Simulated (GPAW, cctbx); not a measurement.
# How far are the atoms of MgIr2Pb2 from free atoms?

Aim: compute the bonding part of the density of MgIr2Pb2, find which reflections carry it, and see how it biases an ordinary refinement.

The cell comes from substitution in a known structure type and wasn't matched to any measured phase. All numbers below are calculated.

## 1. Relax the structure

The density hangs on the geometry, so cell and atoms are relaxed first, with the symmetry held. The cutoff is set higher than for the density because stress converges slowly with plane waves.

Settings: GPAW 26.7.0, PBE, 570 eV, 5×5×5 k-points, Fermi–Dirac width 0.1 eV, BFGS to 0.03 eV/Å.

```text
cell
1.0
     0.000000000   -4.354000000    0.000000000
     4.354000000    0.000000000    0.000000000
    -2.177000000    2.177000000    5.429000000
Pb Ir Mg
2 2 1
Direct
0.621500000 0.621500000 0.243000000
0.378500000 0.378500000 0.757000000
0.250000000 0.750000000 0.500000000
0.750000000 0.250000000 0.500000000
0.000000000 0.000000000 0.000000000
```

```console
$ OMP_NUM_THREADS=1 mpirun -n 4 gpaw python run.py > gpaw.log
```

```text
BFGS:    0      -24.903594        2.656848
BFGS:    1      -25.075187        2.294636
BFGS:    2      -25.470241        1.013539
BFGS:    3      -25.548440        0.403070
...
BFGS:   19      -26.342798        0.324785
BFGS:   20      -26.371743        0.128386
BFGS:   21      -26.377574        0.019684
cell  3.7477 3.7477 8.8239  102.26 102.26 90.00
volume 118.212 A^3, largest force 0.002 eV/A, largest stress 0.13 GPa
```

The cell moved far, while the k-mesh and basis were chosen for the start, so the final shape may be somewhat biased.

After 21 steps the volume has changed by +14.9 % and the energy by -1.474 eV; the largest stress left is 0.13 GPa. It took 9.6 min on 4 cores of Intel(R) Xeon(R) Platinum 8488C (Sapphire Rapids) (shared host), peak memory 1.9 GiB.

Relaxed structure: I4/mmm (no. 139), a = 3.7477 Å, b = 3.7477 Å, c = 16.8331 Å, α = 90.00°, β = 90.00°, γ = 90.00°.

| atom | mult. | x | y | z |
| --- | --- | --- | --- | --- |
| Pb1 | 4 | 1/2 | 1/2 | 0.1205 |
| Ir1 | 4 | 1/2 | 0 | 1/4 |
| Mg1 | 2 | 0 | 0 | 0 |

## 2. Density and charge transfer

X-rays see the whole electron density, so the PAW density is rebuilt with its core regions. Subtracting spherical free atoms from the same code cancels the cores and leaves the deformation density Δρ, the part due to bonding.

Settings: PBE, 450 eV, 6×6×6 k-points, Fermi–Dirac width 0.1 eV; primitive cell of 5 atoms.

```console
$ OMP_NUM_THREADS=1 mpirun -n 4 gpaw python run.py > gpaw.log
```

```text
|iter:   1|       0s |  -27.913020 | +0.19 |       |
|iter:   2|       4s |  -26.538852 | -1.40 | -1.25 |
|iter:   3|       9s |  -26.176616 | -1.90 | -1.49 |
...
|iter:  11|      43s |  -26.125957c| -6.49 | -4.61c|
|iter:  12|      47s |  -26.125943c| -7.14 | -4.81c|
|iter:  13|      51s |  -26.125947c| -7.67c| -5.25c|
```

```text
gpts.py:43: UserWarning: Initial realspace grid (20,20,45) inconsistent with symmetries.
gpts.py:43: UserWarning: Initial realspace grid (20,20,45) inconsistent with symmetries.
gpts.py:43: UserWarning: Initial realspace grid (20,20,45) inconsistent with symmetries.
gpts.py:43: UserWarning: Initial realspace grid (20,20,45) inconsistent with symmetries.
gpts.py:70: UserWarning: Using symmetrized grid: (45,45,45).
gpts.py:70: UserWarning: Using symmetrized grid: (45,45,45).
gpts.py:70: UserWarning: Using symmetrized grid: (45,45,45).
gpts.py:70: UserWarning: Using symmetrized grid: (45,45,45).
grid (90, 90, 90)  electrons 330.000  moved by bonding 0.760 e
deformation density beyond 0.5 A of the nuclei: max 0.090, min -0.105 e/A^3
atom        x       y       z   Voronoi charge  moment
Pb1    0.6205  0.6205  0.2410      0.057       0.00
Pb2    0.3795  0.3795  0.7590      0.057       0.00
Ir3    0.2500  0.7500  0.5000     -0.155       0.00
Ir4    0.7500  0.2500  0.5000     -0.155       0.00
Mg5    0.0000  0.0000  0.0000      0.197       0.00
mean inner potential of superposed free atoms 21.992 V
total magnetic moment 0.000 muB
```

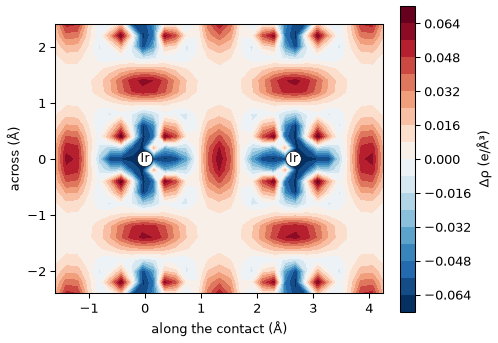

Deformation density in a plane through the shortest contact of the Ir atom at the origin; red gains electrons, blue loses them.

Ir gains most (-0.15 e) and Mg loses most (+0.20 e), which isn't the order of electronegativity: valence and coordination count too, and Voronoi cells cut space at the midplane whatever the atoms' sizes. Along the shortest contact from the Ir atom at the map's origin, Ir–Ir at 2.65 Å, Δρ is +0.06 e/Å³ at the midpoint: a modest build-up. At the midpoints of other shortest contacts it is +0.03 (Pb–Ir, 2.87 Å) and +0.01 (Pb–Mg, 3.34 Å) e/Å³. Point values carry grid noise of about 0.01 e/Å³. The run needed 13 iterations, 77 s.

## 3. From the density to structure factors

The Fourier components of Δρ, added to those of the free atoms, give the static X-ray structure factors; the Mott–Bethe relation turns them into the Fourier components V of the potential that fast electrons feel.

```text
static structure factors of the conventional cell: F in electrons, V (Mott-Bethe) in volts
   h  k  l      d  |F| table  |F| free   |F| DFT   change   |V| free  |V| DFT  change %
   0  0  2  8.4166   260.804   260.831   261.398    0.567     6.473    5.695    -12.0
   0  0  4  4.2083     3.455     3.828     4.423    0.596     0.772    0.568    -26.5
   1  0  1  3.6581   197.758   197.528   197.811    0.284     4.369    4.295     -1.7
   1  0  3  3.1165   206.422   206.328   205.980   -0.347     5.501    5.566      1.2
   0  0  6  2.8055   297.424   297.187   297.560    0.373     6.401    6.344     -0.9
   1  1  0  2.6500    35.340    35.442    35.045   -0.398     1.165    1.219      4.6
   1  1  2  2.5277   294.671   294.378   294.366   -0.011     6.946    6.948      0.0
   1  0  5  2.5045   239.893   239.780   239.590   -0.190     5.641    5.665      0.4
   1  1  4  2.2424   505.800   505.437   505.204   -0.232    10.186   10.209      0.2
   0  0  8  2.1041   524.985   524.556   523.691   -0.865    10.915   10.989      0.7
   1  0  7  2.0239   129.749   129.759   129.407   -0.352     2.246    2.274      1.2
   1  1  6  1.9265   215.050   214.704   214.391   -0.313     4.473    4.495      0.5
   2  0  0  1.8738   513.142   512.744   512.557   -0.187    10.024   10.037      0.1
   2  0  2  1.8291   208.759   208.522   208.321   -0.201     3.698    3.711      0.4
```

The largest X-ray change is -0.86 e on 008, 0.2 % of |F|. For electrons V goes as (Z − F)/g², so a change of F counts against Z − F, which is small at low angle and wherever the atoms' terms cancel: |V| of 004 moves by -26.5 % (0.77 to 0.57 V) against +15.6 % in |F|. The last three rows still change by up to 0.31 e; the table stops while the angles are still low. The tabulated Hartree–Fock atoms differ from the free DFT atoms by up to 0.43 e, so the choice of reference atom matters too.

## 4. The functional ladder

The same geometry is run with other functionals, to see whether the bonding signal is larger than the spread between approximations. Free atoms are LDA for LDA and PBE otherwise; meta-GGAs and hybrids keep PBE cores. Any other changed setting is in the row's label.

```
 run  ΔF 008 (e)  ΔF 004 (e)  ΔF 002 (e)  q(Ir) (e)  moved (e)     time
 PBE      -0.865      +0.596      +0.567     -0.155      0.760     77 s
 LDA      -0.862      +0.557      +0.573     -0.152      0.742     71 s
SCAN      -0.959      +0.575      +0.629     -0.163      0.914  4.4 min
```

At the base's settings ΔF(008) spans -0.959 to -0.862 e, a spread of 11 % of the PBE value; over the three listed reflections the spread is at most 11 %, so sign and size hold across the functionals. Times are from shared hosts.

## 5. Refining ordinary atoms against data with bonding

Routine crystallography fits spherical atoms. To see the bias, intensities are simulated from tabulated atoms plus the DFT change ΔF, so that bonding alone can misfit (5448 reflections of the full sphere, merged to the counts below, to 0.45 Å, 1.5 % proportional noise plus counting noise, assumed isotropic U as listed, Δρ smeared by the mean U) and refined with cctbx over different ranges.

```
                    range  data      R1  GooF  U Pb1 (true 0.0051)  U Ir1 (true 0.0052)  U Mg1 (true 0.01)  largest shift (Å)  Δρ max, min (e/Å³)
                 all data   460  0.0036  0.92               0.0051               0.0052             0.0100             0.0000         0.56, -0.62
 low resolution, d > 0.84    90  0.0030  0.92               0.0051               0.0052             0.0102             0.0000         0.37, -0.25
     high order, d < 0.75   345  0.0039  0.92               0.0051               0.0052             0.0100             0.0000         0.67, -0.50
occupancies free, d > 0.7   142  0.0031  0.93               0.0051               0.0053             0.0104             0.0000         0.39, -0.37
```

With all data GooF is 0.92, so at this noise the bonding hardly shows; the top residual peak, near noise level, lies 2.02 Å from Mg and 2.02 Å from Mg. No U is off by more than 3 s.u. at low resolution. With Pb1 held at 1 and the scale free, the other occupancies refine to Ir1 1.001(0.001) and Mg1 1.002(0.009), within three s.u. of full.

## 6. Answer

Bonding moves 0.76 e in the primitive cell of MgIr2Pb2 and changes the structure factors of the conventional cell in the table above by at most 0.86 e (008, 0.2 %), and among reflections above 2 % of the strongest by up to 1.1 % (110). The shortest bond, Ir–Ir, has Δρ = +0.06 e/Å³ at its midpoint. At the base's settings ΔF(008) spans -0.959 to -0.862 e, a spread of 11 % of the PBE value; over the three listed reflections the spread is at most 11 %, so sign and size hold across the functionals. With all data GooF is 0.92, so at this noise the bonding hardly shows. Limits: static density, frozen cores, no spin–orbit coupling.

[Outputs are excerpts: Python notices, other lines and further rows are left out; steps that failed or that the build refused (PBEsol, TPSS) are not shown.]

[Logs are printed without paths, hosts, clocks, repeated set-up lines and the standing remarks that a program may print on its own settings, such as how far it seeks lower states.]
